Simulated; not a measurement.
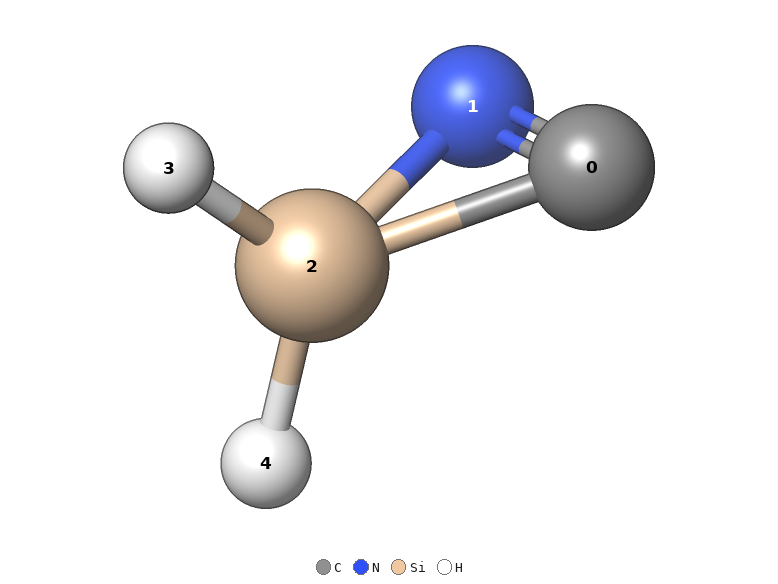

The structure as it stands in the input. Atoms are numbered from 0, in the order of the input.

Input file:

```yaml
crystal:
  periodic: [false, false, false]
  atoms:
    - {symbol: C, position_ang: [0.938940, -0.805710, 0.972450]}
    - {symbol: N, position_ang: [-0.079620, -0.182200, 1.360180]}
    - {symbol: Si, position_ang: [-0.111700, 0.140640, -0.368900]}
    - {symbol: H, position_ang: [-1.065520, -0.602020, -1.159840]}
    - {symbol: H, position_ang: [0.317900, 1.449280, -0.803890]}
basis:
  gaussian: {orbitals: cc-pVDZ}
magnetization: {spin_polarized: true, initial_magnetization: 1}
hamiltonian: {xc: pbe, dispersion: d4}
md: {n_steps: 80, timestep: 0.5, temperature: 100, ensemble: nve, seed: 370, initial_velocities: maxwell_boltzmann}
```

It was started with:

```sh
dft run in.yaml --threads 1 --pin off --events-out ev --progress --plain --max-ram 4352MiB
```

Result (its end):

```
mean field -10426.94119655 eV, -383.1830213388 hartree, gradient 2.6e-5 eV, S^2 0.755088; 0 other end points of the search recorded, 0 dependent functions left out
the calculation of the forces begins
reference -10426.94122574 eV, -383.1830224114 hartree; 15, 14 occupied and 41, 42 virtual orbitals, 732 factors
md step    79: t =    39.50 fs  T =   298.7 K  F+E_penalty+E_count = -10427.02594176 eV  E_kin = 0.115849 eV  conserved = -10426.91009277 eV  (28 SCF iters, 3 dispersion substeps)
these checks for a lower state are left out or cut short: starts, cluster_reference, orbital_swaps, neighbouring_geometries, increment
732 factors; their error is unknown
mean field -10426.94169888 eV, -383.1830397987 hartree, gradient 2.7e-5 eV, S^2 0.755118; 0 other end points of the search recorded, 0 dependent functions left out
the calculation of the forces begins
reference -10426.94172809 eV, -383.1830408722 hartree; 15, 14 occupied and 41, 42 virtual orbitals, 732 factors
732 factors; their error is unknown
mean field -10426.94169888 eV, -383.1830397987 hartree, gradient 2.7e-5 eV, S^2 0.755118; 1 other end points of the search recorded, 0 dependent functions left out
the calculation of the forces begins
reference -10426.94172809 eV, -383.1830408722 hartree; 15, 14 occupied and 41, 42 virtual orbitals, 732 factors
md step    80: t =    40.00 fs  T =   299.8 K  F+E_penalty+E_count = -10427.02637880 eV  E_kin = 0.116238 eV  conserved = -10426.91014082 eV  (32 SCF iters, 3 dispersion substeps)
Total energy: -10427.02640801 eV, -383.1861528021 hartree
Atom 0 at     0.846233    -0.730139     0.956500 Å, force    -0.682735     0.301203     0.623872 eV/Å
Atom 1 at    -0.056846    -0.248127     1.609865 Å, force     0.872189    -0.535028    -0.317501 eV/Å
Atom 2 at    -0.052806     0.122497    -0.519463 Å, force    -0.935620     1.257559     0.166243 eV/Å
Atom 3 at    -1.516001    -0.329015    -0.699101 Å, force     0.515588    -0.058660    -0.153015 eV/Å
Atom 4 at    -0.084335     1.697411    -0.349146 Å, force     0.230577    -0.965075    -0.319599 eV/Å
Dipole moment:    -0.027303     0.065653    -0.376243 e Å
```

Self-consistency was reached.

Run time: the run behind this (5 atoms in its input) needed 1.9 min on one thread (processor not recorded). The program was a development build.
